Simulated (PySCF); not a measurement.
**C6H9NSi: density, localisation and related maps**

The calculation's input:

```
{"job": {"kind": "nmr", "xc": "PBE0", "basis": "pcSseg-1"}, "charge": 0, "multiplicity": 1}
N      0.043455    -2.872453    -0.669704
C     -0.100172    -1.747949    -0.432880
C     -0.263332    -0.332258    -0.121690
C      0.967545     0.308823     0.495990
Si     2.462090     0.434469    -0.666534
C     -1.618319     0.152495     0.314705
C     -2.407872    -0.230210    -0.890856
C     -1.120877     0.510725    -1.024254
H      1.267770    -0.250681     1.397161
H      0.706850     1.327638     0.827633
H      2.111099     1.286967    -1.843482
H      2.876134    -0.916072    -1.144651
H      3.594195     1.071109     0.071979
H     -1.865314     0.750568     1.190622
H     -3.317763     0.350252    -1.074450
H     -2.467903    -1.284107    -1.195819
H     -0.873230     1.465909    -1.485293
```

Command:

```sh
OMP_NUM_THREADS=1 python probes_run.py task.json out
```

Geometry: PBE0-D3(BJ)/def2-SVP.

Level of theory: PySCF 2.14.0, PBE0/pcSseg-1, SCF density, gas phase, non-relativistic.

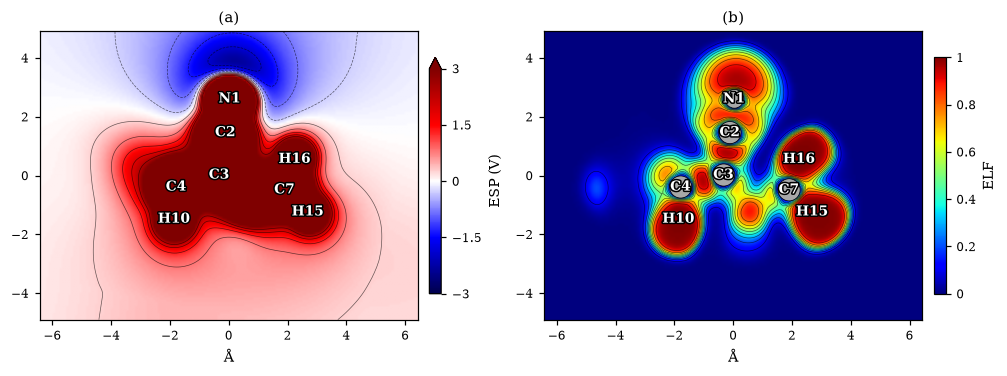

Figure 1. (a) electrostatic potential; (b) electron localisation function on the plane of atoms H15, C7 and H16. Grey discs cover the atomic cores in the ELF map.

**What does the map show?**

- The plane passes through N, C and H nuclei.
- C–N (1.16 Å): the ELF peaks at about 0.85 between the atoms; a short, multiple covalent bond.
- C–C (1.46 Å): the ELF peaks at about 0.95 between the atoms; localised, covalent bonding.
- C–H (1.10 Å): the ELF climbs to about 1 towards the hydrogen, as it does in any bond to H: a covalent bond by its length.
- C–C (1.52 Å): the ELF peaks at about 0.95 between the atoms, as expected for a shared electron pair.
- The ELF also peaks beside N1, away from the bonds: lone-pair regions.
- In this plane, outside the dense part of the molecule, the potential is most negative (−2.3 V) near N1.

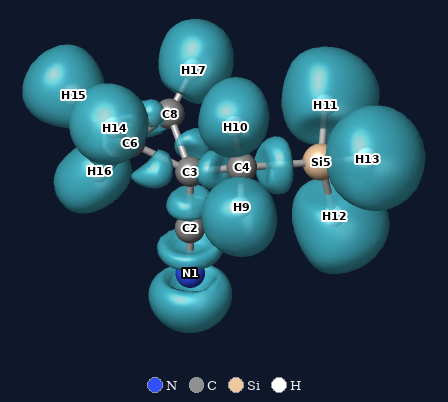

Figure 2. Isosurface of the electron localisation function at 0.8 (cyan), seen at a tilt. Core shells and regions of very low density are left out.

**Describe the localisation domains.**

At this value the surface marks out seven regions between bonded C–C atoms (shared pairs), one region between bonded C–N atoms (shared pairs), one region between bonded C–Si atoms (shared pairs), nine regions around hydrogen nuclei and one lobe on N, pointing away from the bonds (lone pairs).

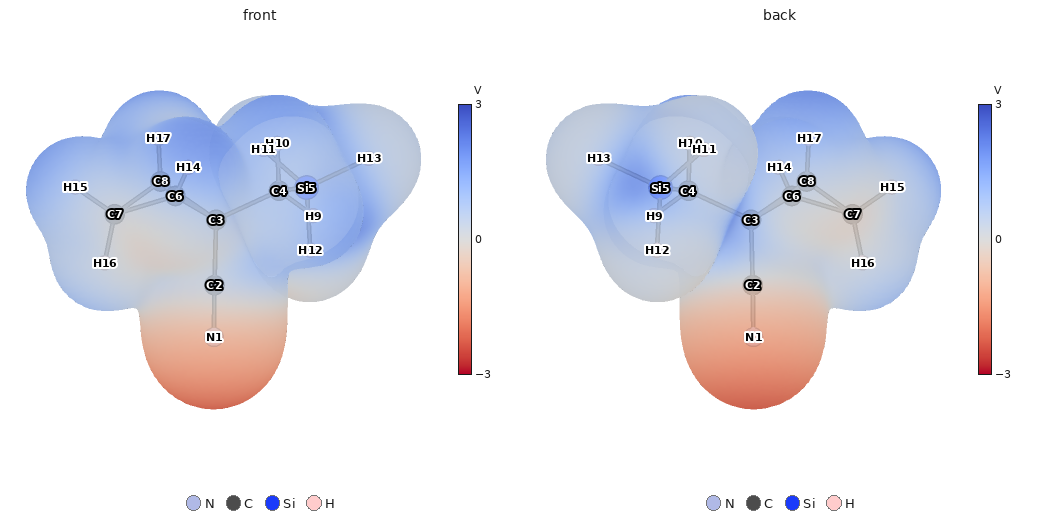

Figure 3. The molecular electrostatic potential painted on the density surface at 0.004 e/bohr³, seen from the front and from behind; the colour scale runs from red (negative) to blue (positive).

**Where is the surface potential most negative and most positive?**

The most negative region (about −2.1 V) lies over N1, the most positive (about +1.9 V) over Si5, H14 and H17. N1 is a likely acceptor of a hydrogen bond.

**What dipole moment does the calculation give?**

Its dipole moment is 4.72 D.

The PBE0/pcSseg-1 NMR shielding run behind this (17 atoms in its input) took 36 s of wall time on one thread of Arm Neoverse V1, with a peak memory of 0.99 GiB. The host was shared with other jobs.
